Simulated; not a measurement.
Run report: CH₄BCl₃O, geometry relaxation

System: CH₄BCl₃O.
Method: RKS B3LYP/def2-SVP.

The input holds or restrains some coordinates. It belongs to a series of runs on one base structure; here: pulled along the bonds that form and break, towards end B.

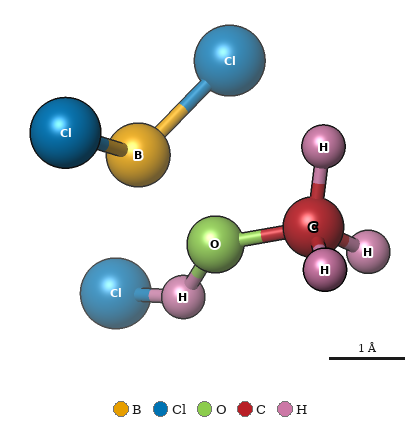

**Figure 1.** The input geometry (ball-and-stick view, seen at a tilt). Bond lengths as drawn: B–Cl 1.86 Å, Cl–H 1.35 Å, C–H 1.11 Å, C–O 1.42 Å and H–O 1.15 Å.

### Key numbers

- outcome: converged under the restraints of the input
- total energy: −41383.7387 eV
- mean-field energy: −41383.7387 eV
- largest force (length of the vector) at the end, held atoms and coordinates included: 1.120 eV/Å
- hardware: 4 threads of Arm Neoverse V2, 24 GiB of memory available, shared host
- wall time: 26 s (CPU time 97 s)
- peak memory: 0.3 GiB

### The input
```yaml
crystal:
  periodic: [false, false, false]
  atoms:
    - { symbol: B, position_ang: [0.0, 0.0, 0.0] }
    - { symbol: Cl, position_ang: [0.0, 0.0, 2.21] }
    - { symbol: Cl, position_ang: [1.6108, 0.0, -0.93] }
    - { symbol: Cl, position_ang: [-1.6108, 0.0, -0.93] }
    - { symbol: O, position_ang: [0.0715, -1.6212, 0.5392] }
    - { symbol: C, position_ang: [-0.5794, -2.7171, -0.0867] }
    - { symbol: H, position_ang: [0.1085, -3.5877, -0.1182] }
    - { symbol: H, position_ang: [-1.4893, -2.9859, 0.4895] }
    - { symbol: H, position_ang: [-0.8668, -2.4357, -1.1212] }
    - { symbol: H, position_ang: [0.053, -1.2026, 1.6085] }
basis:
  gaussian: { orbitals: def2-SVP }
hamiltonian:
  xc: b3lyp
relax:
  f_tol: 0.15
  max_steps: 25
  restrain:
    - { distance: [0, 4], at: 1.41, k: 30.0 }
    - { distance: [9, 1], at: 1.37, k: 30.0 }
    - { distance: [0, 1], at: 3.06, k: 30.0 }
    - { distance: [9, 4], at: 2.21, k: 30.0 }
```

Command:
```bash
dft run input.yaml --threads 4 --pin off --max-ram 5120MiB --backend cpu --events-out ev --progress --plain --runs-dir out
```

### Output
```
The last accepted step is kept in [file] (removed where the run ends without a failure and the disk answers)
Engine: dft, aarch64-unknown-linux-gnu
Functional definition: B3LYP
  parameter a0 = 0.2
  parameter ax = 0.72
  parameter ac = 0.81
  exchange = (1 - a0 - ax)*slater_x + ax*b88_x + a0*exact_x
  correlation = (1 - ac)*vwn_rpa_c + ac*lyp_c
1217 factors; integrals over basis functions are off by at most 2.9e-4 eV
mean field evaluation 1: about -41376.4026 eV, gradient 4.5e1 eV
mean field evaluation 2: about -41369.1020 eV, gradient 7.7e1 eV
mean field evaluation 4: about -41380.7269 eV, gradient 3.0e0 eV
mean field evaluation 8: about -41380.7928 eV, gradient 9.0e-2 eV
mean field evaluation 16: about -41380.7928 eV, gradient 2.8e-5 eV
mean field -41380.79283908 eV, -1520.7160879272 hartree, gradient 2.8e-5 eV, S^2 0.000000; 0 other end points of the search recorded, 0 dependent functions left out
the calculation of the forces begins
reference -41380.79308526 eV, -1520.7160969742 hartree; 37, 37 occupied and 79, 79 virtual orbitals, 1217 factors
relax step   1: F+E_penalty+E_count = -41380.79283908 eV  Δ(F+E_penalty+E_count) = +0.000e0 eV  max|allowed force component| = 5.538e0 eV/Å  E_restraint = 29.09933627 eV  max|allowed force component, restraints' pulls added| = 3.459e1 eV/Å  Δτ_max = 0.0000 Å  (28 SCF iters, accepted)
  distance B 0 - O 4 = 1.7100 Å
  distance H 9 - Cl 1 = 1.3457 Å
  distance B 0 - Cl 1 = 2.2100 Å
  distance H 9 - O 4 = 1.1485 Å
these checks for a lower state are left out or cut short: starts, cluster_reference, orbital_swaps, neighbouring_geometries, increment
1217 factors; integrals over basis functions are off by at most 3.9e-4 eV
mean field -41381.53405927 eV, -1520.7433272671 hartree, gradient 1.2e-5 eV, S^2 0.000000; 0 other end points of the search recorded, 0 dependent functions left out
[... from here on the field's lines of each further geometry are left out, up to the last ...]
relax step   2: F+E_penalty+E_count = -41381.53405927 eV  Δ(F+E_penalty+E_count) = -7.412e-1 eV  max|allowed force component| = 5.273e0 eV/Å  E_restraint = 13.46281289 eV  max|allowed force component, restraints' pulls added| = 2.247e1 eV/Å  Δτ_max = 0.1950 Å  (35 SCF iters, accepted)
relax step   3: F+E_penalty+E_count = -41382.23426420 eV  Δ(F+E_penalty+E_count) = -7.002e-1 eV  max|allowed force component| = 4.873e0 eV/Å  E_restraint = 3.55269430 eV  max|allowed force component, restraints' pulls added| = 1.210e1 eV/Å  Δτ_max = 0.1948 Å  (35 SCF iters, accepted)
relax step   4: F+E_penalty+E_count = -41382.88091055 eV  Δ(F+E_penalty+E_count) = -6.466e-1 eV  max|allowed force component| = 2.151e0 eV/Å  E_restraint = 0.33869763 eV  max|allowed force component, restraints' pulls added| = 3.321e0 eV/Å  Δτ_max = 0.1948 Å  (29 SCF iters, accepted)
relax step   5: F+E_penalty+E_count = -41383.42431149 eV  Δ(F+E_penalty+E_count) = -5.434e-1 eV  max|allowed force component| = 1.719e0 eV/Å  E_restraint = 0.03944669 eV  max|allowed force component, restraints' pulls added| = 7.770e-1 eV/Å  Δτ_max = 0.1945 Å  (28 SCF iters, accepted)
relax step   6: F+E_penalty+E_count = -41383.59013748 eV  Δ(F+E_penalty+E_count) = -1.658e-1 eV  max|allowed force component| = 1.411e0 eV/Å  E_restraint = 0.03752379 eV  max|allowed force component, restraints' pulls added| = 6.504e-1 eV/Å  Δτ_max = 0.1944 Å  (30 SCF iters, accepted)
relax step   7: F+E_penalty+E_count = -41383.64701238 eV  Δ(F+E_penalty+E_count) = -5.687e-2 eV  max|allowed force component| = 1.226e0 eV/Å  E_restraint = 0.03634040 eV  max|allowed force component, restraints' pulls added| = 4.333e-1 eV/Å  Δτ_max = 0.1999 Å  (29 SCF iters, accepted)
relax step   8: F+E_penalty+E_count = -41383.61051511 eV  Δ(F+E_penalty+E_count) = +3.650e-2 eV  max|allowed force component| = 1.841e0 eV/Å  E_restraint = 0.02705670 eV  max|allowed force component, restraints' pulls added| = 2.301e0 eV/Å  Δτ_max = 0.1954 Å  (30 SCF iters, rejected (line search))
relax step   9: F+E_penalty+E_count = -41383.67554211 eV  Δ(F+E_penalty+E_count) = -2.853e-2 eV  max|allowed force component| = 1.169e0 eV/Å  E_restraint = 0.03679101 eV  max|allowed force component, restraints' pulls added| = 3.433e-1 eV/Å  Δτ_max = 0.0977 Å  (30 SCF iters, accepted)
relax step  10: F+E_penalty+E_count = -41383.69753195 eV  Δ(F+E_penalty+E_count) = -2.199e-2 eV  max|allowed force component| = 1.086e0 eV/Å  E_restraint = 0.03753934 eV  max|allowed force component, restraints' pulls added| = 2.567e-1 eV/Å  Δτ_max = 0.0999 Å  (30 SCF iters, accepted)
relax step  11: F+E_penalty+E_count = -41383.71843503 eV  Δ(F+E_penalty+E_count) = -2.090e-2 eV  max|allowed force component| = 1.055e0 eV/Å  E_restraint = 0.03782968 eV  max|allowed force component, restraints' pulls added| = 2.071e-1 eV/Å  Δτ_max = 0.1498 Å  (29 SCF iters, accepted)
relax step  12: F+E_penalty+E_count = -41383.73640653 eV  Δ(F+E_penalty+E_count) = -1.797e-2 eV  max|allowed force component| = 1.095e0 eV/Å  E_restraint = 0.04153516 eV  max|allowed force component, restraints' pulls added| = 7.436e-2 eV/Å  Δτ_max = 0.1944 Å  (29 SCF iters, accepted)
relax step  13: F+E_penalty+E_count = -41383.65528087 eV  Δ(F+E_penalty+E_count) = +8.113e-2 eV  max|allowed force component| = 1.710e0 eV/Å  E_restraint = 0.02835415 eV  max|allowed force component, restraints' pulls added| = 2.010e0 eV/Å  Δτ_max = 0.1968 Å  (29 SCF iters, rejected (line search))
relax step  14: F+E_penalty+E_count = -41383.74252330 eV  Δ(F+E_penalty+E_count) = -6.117e-3 eV  max|allowed force component| = 1.130e0 eV/Å  E_restraint = 0.05343836 eV  max|allowed force component, restraints' pulls added| = 3.752e-1 eV/Å  Δτ_max = 0.0961 Å  (30 SCF iters, rejected (line search))
the calculation of the forces begins
reference -41383.73873877 eV, -1520.8243477443 hartree; 37, 37 occupied and 79, 79 virtual orbitals, 1219 factors
relax step  15: F+E_penalty+E_count = -41383.73848278 eV  Δ(F+E_penalty+E_count) = -2.076e-3 eV  max|allowed force component| = 1.098e0 eV/Å  E_restraint = 0.04244555 eV  max|allowed force component, restraints' pulls added| = 4.204e-2 eV/Å  Δτ_max = 0.0459 Å  (30 SCF iters, accepted)
  distance B 0 - O 4 = 1.3735 Å
  distance H 9 - Cl 1 = 1.3328 Å
  distance B 0 - Cl 1 = 3.0708 Å
  distance H 9 - O 4 = 2.2098 Å
1219 factors; integrals over basis functions are off by at most 4.7e-4 eV
mean field evaluation 128: about -41383.7385 eV, gradient 6.2e-3 eV
```

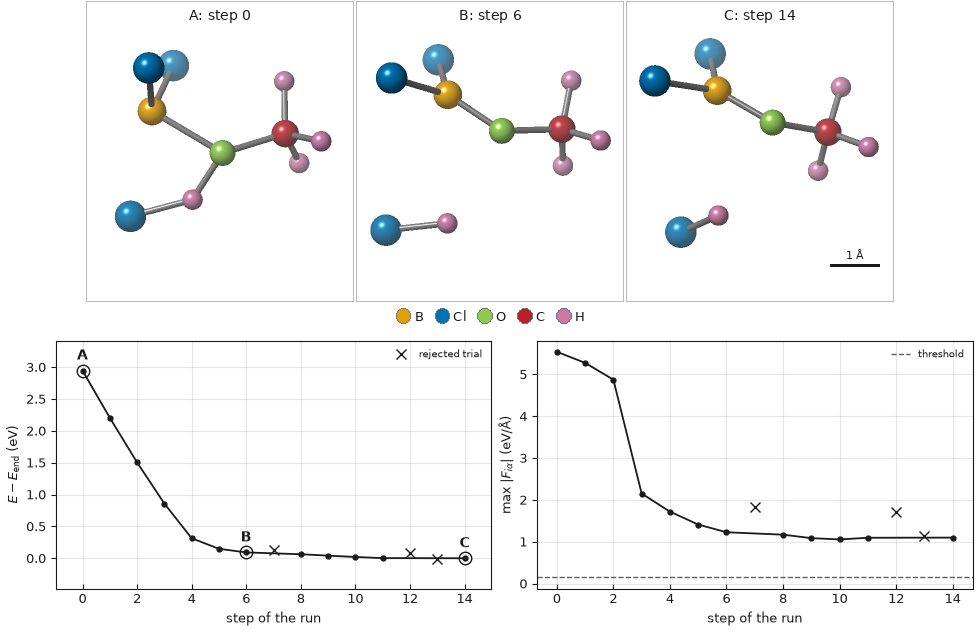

**Figure 2.** Frames of the restrained relaxation (ball-and-stick view, seen at a tilt) above the curves, on which the letters mark them (the first geometry is step 0 here and step 1 in the log).

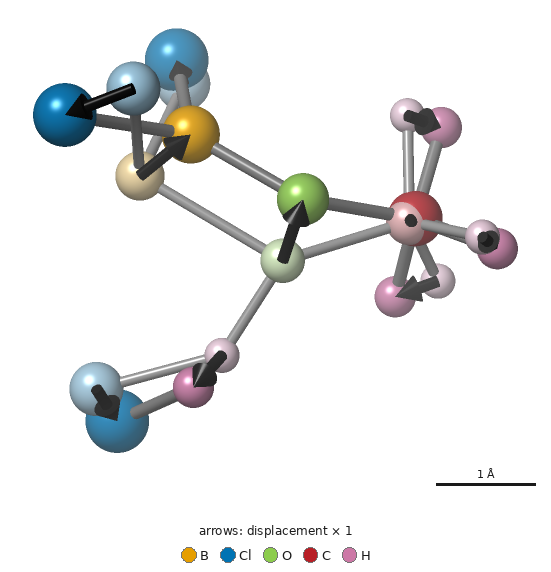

**Figure 3.** Start (faint) and end (solid) with the displacements as black arrows, at true length (ball-and-stick view, seen at a tilt). The two geometries are laid on each other by the best rigid fit. Cl3 moves most after the best rigid fit: 0.78 Å. Largest moves by element: Cl 0.78 Å, O 0.73 Å, B 0.70 Å, H 0.62 Å, C 0.10 Å. Distances before and after: O5–H10 1.148 → 2.210 Å, B1–O5 1.710 → 1.374 Å, B1–Cl3 1.860 → 1.760 Å, B1–Cl4 1.860 → 1.768 Å. Bonds break: O5–H10 (1.15 → 2.21 Å). Among the angles that change: Cl4–B1–O5 101.2° → 122.1°, Cl3–B1–O5 97.0° → 117.4°, O5–C6–H7 109.5° → 107.5°. After 14 geometry steps the energy has fallen by 2.946 eV. The largest force component goes from 5.5 to 1.1 eV/Å. The line search rejected the trial steps at points 7, 12, 13 (counted from 0) and went back. (Atoms are counted from 1 in the order of the input.)

```
mean field -41383.73848278 eV, -1520.8243383366 hartree, gradient 1.3e-5 eV, S^2 0.000000; 1 other end points of the search recorded, 0 dependent functions left out
the calculation of the forces begins
reference -41383.73873877 eV, -1520.8243477443 hartree; 37, 37 occupied and 79, 79 virtual orbitals, 1219 factors
Total energy: -41383.73873877 eV, -1520.8243477443 hartree
Atom 0 at     0.126179    -0.445985    -0.522033 Å, force     0.219781    -1.098383    -0.008486 eV/Å
Atom 1 at    -0.375315    -0.218720     2.499038 Å, force     0.686027    -0.665320    -0.103110 eV/Å
Atom 2 at     1.503437     0.649937    -0.504370 Å, force     0.014491     0.017044     0.007511 eV/Å
Atom 3 at    -1.427987     0.087238    -1.173650 Å, force    -0.001602     0.006691    -0.003227 eV/Å
Atom 4 at     0.343210    -1.741612    -0.121024 Å, force    -0.182604     1.051457    -0.333605 eV/Å
Atom 5 at    -0.658335    -2.753857    -0.125688 Å, force     0.005977    -0.020319    -0.016190 eV/Å
Atom 6 at    -0.149281    -3.721800    -0.017272 Å, force    -0.003719     0.006846    -0.000464 eV/Å
Atom 7 at    -1.351239    -2.609477     0.718695 Å, force     0.002448     0.012132     0.009521 eV/Å
Atom 8 at    -1.233764    -2.743537    -1.063638 Å, force     0.001003    -0.002845     0.009073 eV/Å
Atom 9 at     0.520595    -1.052387     1.971042 Å, force    -0.741802     0.692698     0.438978 eV/Å
Dipole moment:    -0.096720    -0.508217    -0.014647 e Å
```

### Trajectory as extended XYZ (Å, eV, eV/Å), 10 of the 15 frames kept, from step=1 to step=15
```
10
Properties=species:S:1:pos:R:3:forces:R:3 step=1 energy=-41380.79284
B     0.0000    0.0000    0.0000    0.2222  -4.6293  -0.5569
Cl    0.0000    0.0000    2.2100   -0.1016   5.5384   1.8626
Cl    1.6108    0.0000   -0.9300   -1.2651   1.3440   0.8337
Cl   -1.6108    0.0000   -0.9300    1.1940   1.3711   0.9342
O     0.0715   -1.6212    0.5392    0.0520  -0.0111  -2.1008
C    -0.5794   -2.7171   -0.0867   -0.0109  -0.1679   0.0502
H     0.1085   -3.5877   -0.1182   -0.1613   0.2237   0.0226
H    -1.4893   -2.9859    0.4895    0.1132  -0.0315  -0.2481
H    -0.8668   -2.4357   -1.1212    0.0884  -0.2141   0.3836
H     0.0530   -1.2026    1.6085   -0.1307  -3.4233  -1.1811
10
Properties=species:S:1:pos:R:3:forces:R:3 step=3 energy=-41382.23426
B     0.0041   -0.2321   -0.2755    0.0783  -4.8727  -0.5855
Cl   -0.0015    0.0804    2.5375   -0.0085  -0.3972   0.0430
Cl    1.6152    0.0441   -0.9363   -0.0361   1.7156   0.0006
Cl   -1.6132    0.0393   -0.9339    0.2023   1.2991   0.0435
O     0.0979   -1.5974    0.2230    0.9771   2.6062   1.9901
C    -0.5941   -2.7319   -0.1256   -0.4895  -0.2735  -0.9182
H     0.1052   -3.5873   -0.1206   -0.1520   0.0261  -0.0178
H    -1.4857   -2.9811    0.4879    0.1533   0.2470   0.0133
H    -0.8834   -2.4625   -1.1377   -0.8231  -1.1512  -0.7309
H     0.0531   -1.1216    1.9422    0.0981   0.8006   0.1619
10
Properties=species:S:1:pos:R:3:forces:R:3 step=4 energy=-41382.88091
B     0.0131   -0.3516   -0.3822    0.2261  -1.8341  -0.8370
Cl   -0.0054    0.1220    2.6168   -0.0135  -0.5597   0.0408
Cl    1.6236    0.1143   -0.9390   -0.0776   1.5033  -0.1189
Cl   -1.6111    0.0825   -0.9340    0.2404   0.8814  -0.0494
O     0.1337   -1.5994    0.1125    0.6575   0.4153   2.1505
C    -0.6033   -2.7380   -0.1527   -0.2884  -0.4776  -0.7958
H     0.0960   -3.5917   -0.1221   -0.2197  -0.0309  -0.0782
H    -1.4785   -2.9672    0.4930    0.2347   0.4466   0.0617
H    -0.9205   -2.5140   -1.1677   -0.8256  -1.1334  -0.5839
H     0.0499   -1.1070    2.1365    0.0660   0.7890   0.2103
10
Properties=species:S:1:pos:R:3:forces:R:3 step=6 energy=-41383.59014
B     0.0839   -0.4522   -0.4308    0.3068  -1.4109   0.2602
Cl   -0.0513    0.2298    2.5689    0.1461  -1.2160  -0.0881
Cl    1.5389    0.4410   -0.7720    0.4274   0.3787   0.0357
Cl   -1.4686    0.1740   -0.9019   -0.6504   0.2189  -0.2281
O     0.2278   -1.7229    0.0726    0.0297   0.7341  -0.4086
C    -0.6305   -2.8172   -0.2105   -0.2132  -0.0881   0.0813
H    -0.0141   -3.7290   -0.1675   -0.0893   0.0105   0.0051
H    -1.4469   -2.8993    0.5349    0.1384   0.0646  -0.1048
H    -1.0803   -2.7327   -1.2157    0.0283   0.0107   0.1263
H     0.1387   -1.0417    2.1831   -0.1236   1.2974   0.3209
10
Properties=species:S:1:pos:R:3:forces:R:3 step=7 energy=-41383.64701
B     0.0760   -0.4661   -0.4380    0.3078  -1.0950   0.1986
Cl   -0.0050    0.2291    2.5562    0.1247  -1.1754  -0.0568
Cl    1.5113    0.5303   -0.5953    0.1035   0.1085  -0.0065
Cl   -1.4746    0.1097   -1.0285   -0.2515   0.0621  -0.1243
O     0.2353   -1.7420    0.0474   -0.0165   0.8972  -0.4492
C    -0.6488   -2.8233   -0.2078   -0.1821  -0.1042   0.0354
H    -0.0531   -3.7486   -0.1733   -0.0546   0.0253   0.0221
H    -1.4456   -2.8784    0.5577    0.0948   0.0409  -0.0694
H    -1.1219   -2.7359   -1.2009    0.0262   0.0145   0.1024
H     0.2239   -1.0251    2.1435   -0.1525   1.2261   0.3475
10
Properties=species:S:1:pos:R:3:forces:R:3 step=9 energy=-41383.67554
B     0.0902   -0.4606   -0.4557    0.2655  -1.0613   0.1171
Cl   -0.0709    0.1572    2.5499    0.2217  -1.1232  -0.0818
Cl    1.5078    0.5683   -0.5786    0.0597   0.0736  -0.0017
Cl   -1.4706    0.0958   -1.0541   -0.1391   0.0346  -0.0718
O     0.2718   -1.7429    0.0028   -0.1018   0.8971  -0.4052
C    -0.6495   -2.8090   -0.1922   -0.0919  -0.0084   0.0127
H    -0.0794   -3.7467   -0.1346   -0.0170  -0.0215   0.0120
H    -1.4265   -2.8109    0.5922    0.0386   0.0380  -0.0293
H    -1.1416   -2.7410   -1.1763    0.0147   0.0024   0.0761
H     0.2661   -1.0605    2.1077   -0.2504   1.1687   0.3719
10
Properties=species:S:1:pos:R:3:forces:R:3 step=10 energy=-41383.69753
B     0.1041   -0.4570   -0.4717    0.2531  -1.0687   0.0367
Cl   -0.1426    0.0883    2.5417    0.3178  -1.0543  -0.1088
Cl    1.5076    0.5981   -0.5509    0.0174   0.0370   0.0000
Cl   -1.4585    0.0835   -1.0906   -0.0613   0.0276  -0.0276
O     0.3009   -1.7465   -0.0387   -0.1531   0.9578  -0.3384
C    -0.6505   -2.7963   -0.1757   -0.0445  -0.0087   0.0097
H    -0.1000   -3.7459   -0.1205   -0.0137  -0.0065   0.0110
H    -1.3947   -2.7621    0.6387    0.0321   0.0334  -0.0257
H    -1.1788   -2.7346   -1.1401    0.0024  -0.0034   0.0464
H     0.3099   -1.0776    2.0688   -0.3502   1.0858   0.3967
10
Properties=species:S:1:pos:R:3:forces:R:3 step=12 energy=-41383.73641
B     0.1250   -0.4511   -0.5133    0.2145  -1.0947  -0.0134
Cl   -0.3536   -0.1793    2.5078    0.6668  -0.7060  -0.1288
Cl    1.5014    0.6449   -0.4966    0.0210   0.0213  -0.0019
Cl   -1.4327    0.0814   -1.1568   -0.0006   0.0150  -0.0082
O     0.3433   -1.7484   -0.1172   -0.2179   1.0464  -0.2840
C    -0.6596   -2.7603   -0.1328    0.0404  -0.0581  -0.0744
H    -0.1506   -3.7296   -0.0275   -0.0159   0.0318  -0.0018
H    -1.3615   -2.6255    0.7053    0.0114   0.0432   0.0234
H    -1.2255   -2.7429   -1.0771    0.0000  -0.0162   0.0340
H     0.5113   -1.0393    1.9693   -0.7197   0.7173   0.4551
10
Properties=species:S:1:pos:R:3:forces:R:3 step=13 energy=-41383.65528 accepted=F
B     0.1301   -0.4439   -0.5337    0.1864  -1.1572   0.0065
Cl   -0.4606   -0.3431    2.4872    1.6374  -0.9375  -0.4757
Cl    1.5047    0.6557   -0.4929    0.0255   0.0297   0.0184
Cl   -1.4182    0.0902   -1.1976    0.0108   0.0112  -0.0052
O     0.3465   -1.7388   -0.1307   -0.1998   1.0735  -0.3727
C    -0.6658   -2.7413   -0.1103    0.0185  -0.0705  -0.0528
H    -0.1665   -3.7130    0.0177   -0.0078   0.0419  -0.0069
H    -1.3564   -2.5731    0.7314    0.0286   0.0286   0.0058
H    -1.2414   -2.7454   -1.0488    0.0105  -0.0034   0.0214
H     0.6250   -0.9973    1.9389   -1.7100   0.9836   0.8612
10
Properties=species:S:1:pos:R:3:forces:R:3 step=15 energy=-41383.73848
B     0.1262   -0.4460   -0.5220    0.2198  -1.0984  -0.0085
Cl   -0.3753   -0.2187    2.4990    0.6860  -0.6653  -0.1031
Cl    1.5034    0.6499   -0.5044    0.0145   0.0170   0.0075
Cl   -1.4280    0.0872   -1.1737   -0.0016   0.0067  -0.0032
O     0.3432   -1.7416   -0.1210   -0.1826   1.0515  -0.3336
C    -0.6583   -2.7539   -0.1257    0.0060  -0.0203  -0.0162
H    -0.1493   -3.7218   -0.0173   -0.0037   0.0068  -0.0005
H    -1.3512   -2.6095    0.7187    0.0024   0.0121   0.0095
H    -1.2338   -2.7435   -1.0636    0.0010  -0.0028   0.0091
H     0.5206   -1.0524    1.9710   -0.7418   0.6927   0.4390
```
